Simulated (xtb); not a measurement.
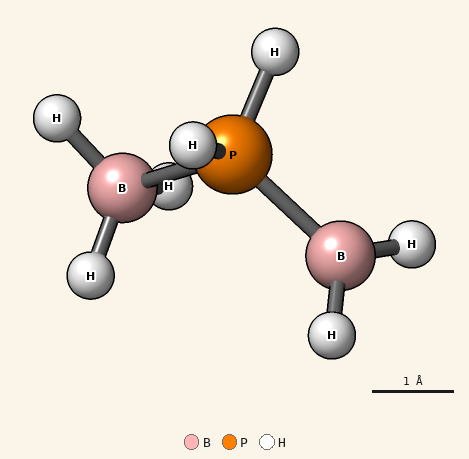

**Figure 1.** The starting structure (ball-and-stick view, seen at a tilt).

B2PH7: geometry relaxation (part 1 of 3)

- system: B2PH7
- method: GFN1-xTB (xtb 6.7.1)

The geometry comes from this level: GFN2-xTB.

Input (input.xyz)
```
10
B2H7P
B     -1.33757     0.32243    -1.00114
P      0.15320     0.71507    -0.00534
B      0.88252    -0.91605     0.77048
H     -2.38075     0.26745    -0.47781
H     -1.21544     0.00495    -2.11776
H     -0.13940     1.69149     0.92976
H      1.06219     1.42940    -0.76539
H      1.83265    -0.55415     1.38712
H      0.00057    -1.35160     1.44389
H      1.14204    -1.60899    -0.16382
```

Run as:
```bash
xtb --ohess vtight --gfn1 -- input.xyz > run.log
```

Log
```
* xtb version 6.7.1
   ID    Z sym.   atoms
    1    5 B      1, 3
    2   15 P      2
    3    1 H      4-10

           -------------------------------------------------
          |                Calculation Setup                |
           -------------------------------------------------

          program call               : xtb --ohess vtight --gfn1 -- input.xyz
          coordinate file            : input.xyz
          omp threads                :                     1

########################################################################
[WARNING] Please study the warnings concerning your input carefully
-1- prog_main_parseArguments: The use of '--gfn1' is discouraged, please use '--gfn 1' next time
########################################################################

           -------------------------------------------------
          |                 G F N 1 - x T B                 |
           -------------------------------------------------

      * Hamiltonian:
        H0-scaling (s, p, d)           1.850000    2.250000    2.000000
        zeta-weighting                 0.000000
      * Dispersion:
        s8                             2.400000
        a1                             0.630000
        a2                             5.000000
        s9                             0.000000
      * Repulsion:
        kExp                           1.500000
        rExp                           1.000000
      * Coulomb:
        alpha                          2.000000
        third order                    atomic
        anisotropic                    false
      * Halogen bond correction:
        rad-scale                      1.300000
        damping                        0.440000

          ...................................................
          :                      SETUP                      :
          :.................................................:
          :  # basis functions                  32          :
          :  # atomic orbitals                  31          :
          :  # shells                           21          :
          :  # electrons                        18          :
          :  # halogen bonds                     0          :
          :  max. iterations                   250          :
          :  Hamiltonian                  GFN1-xTB          :
          :  restarted?                      false          :
          :  GBSA solvation                  false          :
          :  PC potential                    false          :
          :  electronic temp.          300.0000000     K    :
          :  accuracy                    1.0000000          :
          :  -> integral cutoff          0.2500000E+02      :
          :  -> integral neglect         0.1000000E-07      :
          :  -> SCF convergence          0.1000000E-05 Eh   :
          :  -> wf. convergence          0.2000000E-04 e    :
          :  Broyden damping             0.4000000          :
          :  net charge                          0          :
          :  unpaired electrons                  0          :
          ...................................................

 iter      E             dE          RMSdq      gap      omega  full diag
   1     -9.1484789 -0.914848E+01  0.732E+00    3.70       0.0  T
   2     -9.1560605 -0.758153E-02  0.433E+00    3.15       1.0  T
   3     -8.9352069  0.220854E+00  0.362E+00    2.25       1.0  T
   4     -9.2050725 -0.269866E+00  0.843E-01    2.68       1.0  T
   5     -9.2171766 -0.121041E-01  0.935E-02    2.73       1.0  T
   6     -9.2171967 -0.201316E-04  0.411E-02    2.78       1.0  T
   7     -9.2172240 -0.272903E-04  0.168E-02    2.76       1.9  T
   8     -9.2172271 -0.312393E-05  0.138E-02    2.78       2.3  T
   9     -9.2172283 -0.119493E-05  0.179E-03    2.77      17.6  T
  10     -9.2172284 -0.345864E-07  0.226E-04    2.77     139.9  T
  11     -9.2172284 -0.117075E-08  0.121E-04    2.77     261.8  T
  12     -9.2172284 -0.978648E-10  0.168E-05    2.77    1880.9  T

   *** convergence criteria satisfied after 12 iterations ***

         #    Occupation            Energy/Eh            Energy/eV
      -------------------------------------------------------------
         1        2.0000           -0.7771647             -21.1477
       ...           ...                  ...                  ...
         3        2.0000           -0.5470217             -14.8852
         4        2.0000           -0.5383132             -14.6482
         5        2.0000           -0.4940680             -13.4443
         6        2.0000           -0.4838021             -13.1649
         7        2.0000           -0.4365849             -11.8801
         8        2.0000           -0.4226585             -11.5011
         9        2.0000           -0.4208608             -11.4522 (HOMO)
        10                         -0.3191697              -8.6851 (LUMO)
        11                         -0.1787990              -4.8654
        12                         -0.1568228              -4.2674
        13                         -0.1321015              -3.5947
        14                         -0.1099856              -2.9929
       ...                                ...                  ...
        31                          1.3095954              35.6359
      -------------------------------------------------------------
                  HL-Gap            0.1016910 Eh            2.7672 eV
             Fermi-level           -0.3700152 Eh          -10.0686 eV

 SCC (total)                   0 d,  0 h,  0 min,  0.005 sec
 SCC setup                      ...        0 min,  0.000 sec (  1.327%)
 Dispersion                     ...        0 min,  0.000 sec (  0.514%)
 classical contributions        ...        0 min,  0.000 sec (  0.101%)
 integral evaluation            ...        0 min,  0.001 sec ( 21.468%)
 iterations                     ...        0 min,  0.002 sec ( 36.690%)
 molecular gradient             ...        0 min,  0.002 sec ( 38.434%)
 printout                       ...        0 min,  0.000 sec (  1.302%)

         :::::::::::::::::::::::::::::::::::::::::::::::::::::
         ::                     SUMMARY                     ::
         :::::::::::::::::::::::::::::::::::::::::::::::::::::
         :: total energy              -9.110651136846 Eh    ::
         :: gradient norm              0.028235854594 Eh/a0 ::
         :: HOMO-LUMO gap              2.767153738472 eV    ::
         ::.................................................::
         :: SCC energy                -9.217228361335 Eh    ::
         :: -> electrostatic           0.011048315503 Eh    ::
         :: repulsion energy           0.109477873768 Eh    ::
         :: dispersion energy         -0.002900649279 Eh    ::
         :: halogen bond corr.         0.000000000000 Eh    ::
         :: add. restraining           0.000000000000 Eh    ::
         :: total charge               0.000000000000 e     ::
         :::::::::::::::::::::::::::::::::::::::::::::::::::::

      -----------------------------------------------------------
     |                   =====================                   |
     |                        A N C O P T                        |
     |                   =====================                   |
     |               Approximate Normal Coordinate               |
     |                Rational Function Optimizer                |
      -----------------------------------------------------------

          ...................................................
          :                      SETUP                      :
          :.................................................:
          :   optimization level         verytight          :
          :   max. optcycles                   200          :
          :   ANC micro-cycles                  20          :
          :   degrees of freedom                24          :
          :.................................................:
          :   RF solver                   davidson          :
          :   write xtbopt.log                true          :
          :   linear?                        false          :
          :   energy convergence         0.1000000E-06 Eh   :
          :   grad. convergence          0.2000000E-03 Eh/α :
          :   maximum RF displ.          1.0000000          :
          :   Hlow (freq-cutoff)         0.1000000E-01      :
          :   Hmax (freq-cutoff)         5.0000000          :
          :   S6 in model hess.         20.0000000          :
          ...................................................

generating ANC from exact Hessian ...
Using Lindh-Hessian (1995)
 Shifting diagonal of input Hessian by    8.2543101615310897E-003
 Lowest  eigenvalues of input Hessian
    0.000000    0.000000    0.000000    0.000000    0.000000    0.000000
    0.010000    0.011426    0.011440    0.018341    0.020492    0.027372
    0.027496    0.029910    0.031110    0.044594    0.062892    0.066586
 Highest eigenvalues
    0.757169    0.763326    0.795058    0.802575    0.890203    1.002212

........................................................................
.............................. CYCLE    1 ..............................
........................................................................

 iter      E             dE          RMSdq      gap      omega  full diag
   1     -9.2172284 -0.921723E+01  0.492E-06    2.77       0.0  T
   2     -9.2172284 -0.923706E-13  0.116E-06    2.77   27170.8  T
   3     -9.2172284 -0.888178E-14  0.146E-06    2.77   21659.8  T
     SCC iter.                  ...        0 min,  0.001 sec
     gradient                   ...        0 min,  0.002 sec
 * total energy  :    -9.1106511 Eh     change       -0.3460343E-11 Eh
   gradient norm :     0.0282359 Eh/α   predicted     0.0000000E+00 (-100.00%)
   displ. norm   :     0.2406142 α      lambda       -0.3625465E-02
   maximum displ.:     0.2104221 α      in ANC's #9, #16, #10, ...

........................................................................
.............................. CYCLE    2 ..............................
........................................................................

 iter      E             dE          RMSdq      gap      omega  full diag
   1     -9.2091370 -0.920914E+01  0.108E-01    2.65       0.0  T
   2     -9.2091910 -0.539894E-04  0.563E-02    2.72       1.0  T
   3     -9.2091881  0.284850E-05  0.310E-02    2.72       1.0  T
   4     -9.2091864  0.174001E-05  0.228E-02    2.72       1.4  T
   5     -9.2091965 -0.101294E-04  0.246E-03    2.72      12.8  T
   6     -9.2091965 -0.405106E-07  0.111E-04    2.72     284.0  T
   7     -9.2091965 -0.130566E-09  0.155E-05    2.72    2046.5  T
     SCC iter.                  ...        0 min,  0.001 sec
     gradient                   ...        0 min,  0.002 sec
 * total energy  :    -9.1115558 Eh     change       -0.9046789E-03 Eh
   gradient norm :     0.0162945 Eh/α   predicted    -0.1917679E-02 ( 111.97%)
   displ. norm   :     0.2296551 α      lambda       -0.2360705E-02
   maximum displ.:     0.1598110 α      in ANC's #3, #2, #5, ...

........................................................................
.............................. CYCLE    3 ..............................
........................................................................

 iter      E             dE          RMSdq      gap      omega  full diag
   1     -9.2077404 -0.920774E+01  0.864E-02    2.78       0.0  T
   2     -9.2077559 -0.155757E-04  0.297E-02    2.74       1.1  T
   3     -9.2077503  0.567268E-05  0.371E-02    2.74       1.0  T
   4     -9.2077685 -0.182046E-04  0.789E-03    2.74       4.0  T
   5     -9.2077685  0.221010E-08  0.131E-03    2.74      24.2  T
   6     -9.2077685 -0.592333E-08  0.154E-04    2.74     205.9  T
   7     -9.2077685 -0.107837E-09  0.219E-05    2.74    1440.9  T
     SCC iter.                  ...        0 min,  0.001 sec
     gradient                   ...        0 min,  0.002 sec
 * total energy  :    -9.1127372 Eh     change       -0.1181403E-02 Eh
   gradient norm :     0.0046738 Eh/α   predicted    -0.1242607E-02 (   5.18%)
   displ. norm   :     0.1217243 α      lambda       -0.2549845E-03
   maximum displ.:     0.0914938 α      in ANC's #3, #2, #5, ...

........................................................................
.............................. CYCLE    4 ..............................
........................................................................

 iter      E             dE          RMSdq      gap      omega  full diag
   1     -9.2078896 -0.920789E+01  0.231E-02    2.73       0.0  T
   2     -9.2078908 -0.123286E-05  0.140E-02    2.72       2.3  T
   3     -9.2078918 -0.964867E-06  0.905E-03    2.72       3.5  T
   4     -9.2078933 -0.152931E-05  0.226E-03    2.72      14.0  T
   5     -9.2078933  0.358686E-08  0.651E-04    2.72      48.6  T
   6     -9.2078933 -0.557275E-08  0.623E-05    2.72     507.4  T
   7     -9.2078933 -0.428901E-10  0.197E-06    2.72   16034.4  T
     SCC iter.                  ...        0 min,  0.001 sec
     gradient                   ...        0 min,  0.002 sec
 * total energy  :    -9.1129314 Eh     change       -0.1942078E-03 Eh
   gradient norm :     0.0027024 Eh/α   predicted    -0.1293829E-03 ( -33.38%)
   displ. norm   :     0.2700337 α      lambda       -0.3300040E-03
   maximum displ.:     0.2208414 α      in ANC's #3, #2, #9, ...

........................................................................
.............................. CYCLE    5 ..............................
........................................................................

 iter      E             dE          RMSdq      gap      omega  full diag
   1     -9.2075728 -0.920757E+01  0.312E-02    2.69       0.0  T
   2     -9.2075747 -0.189387E-05  0.179E-02    2.70       1.8  T
   3     -9.2075724  0.231850E-05  0.140E-02    2.70       2.3  T
   4     -9.2075764 -0.399246E-05  0.341E-03    2.70       9.3  T
   5     -9.2075764 -0.761227E-08  0.177E-04    2.70     178.2  T
   6     -9.2075764 -0.781615E-10  0.706E-05    2.70     447.8  T
     SCC iter.                  ...        0 min,  0.001 sec
     gradient                   ...        0 min,  0.002 sec
 * total energy  :    -9.1131307 Eh     change       -0.1992297E-03 Eh
   gradient norm :     0.0026831 Eh/α   predicted    -0.1770337E-03 ( -11.14%)
   displ. norm   :     0.1138849 α      lambda       -0.7757147E-04
   maximum displ.:     0.0910514 α      in ANC's #3, #2, #7, ...
```

Run time: the xtb run behind this (10 atoms in its input) took 0.31 s of wall time on one thread of Arm Neoverse V2. The host was shared with other jobs, which can slow a run.
